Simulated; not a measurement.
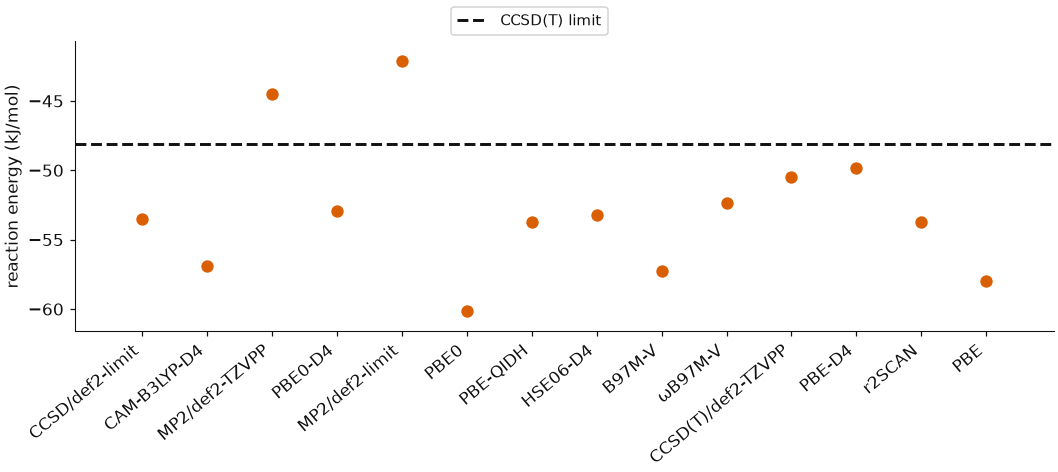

Electronic reaction energy of C₄H₉Br (CCCCBr) + H₂ ([H][H]) → C₃H₈ (CCC) + CH₃Br (CBr) (SMILES in brackets) at several levels (functionals in def2-TZVPP unless a basis is named), isolated molecules at PBE0-D4 triple-zeta geometries, minima by their frequencies, no zero-point or thermal terms. The line is frozen-core CCSD(T) at the basis limit (MP2 extrapolated from triple and quadruple zeta, plus CCSD(T) less MP2 in a smaller set). PBE-QIDH holds a correlation term that converges slowly with the basis, so part of the distance to the limit is basis error. No dispersion term is added to PBE0, PBE-QIDH, r2SCAN and PBE. The distance of MP2/def2-TZVPP and CCSD(T)/def2-TZVPP to the limit includes basis error.

Which level comes closest to the line (CCSD(T) limit), and which misses most?

Closest PBE-D4 (−49.9 kJ/mol), against −48.1 kJ/mol; farthest PBE0 (−60.2 kJ/mol).

What do zero-point energy and temperature add?

Zero-point change 19.4 kJ/mol; at 298.15 K and 1 bar the CCSD(T) limit plus thermal terms gives an enthalpy of reaction of −32.4 and a free energy of −42.9 kJ/mol (harmonic PBE0-D4 modes, ideal gas).

Caveats: no scalar relativity up to krypton; outer-core shells are correlated without core-valence functions, which makes the correlated values less sure; one conformer of each flexible molecule.
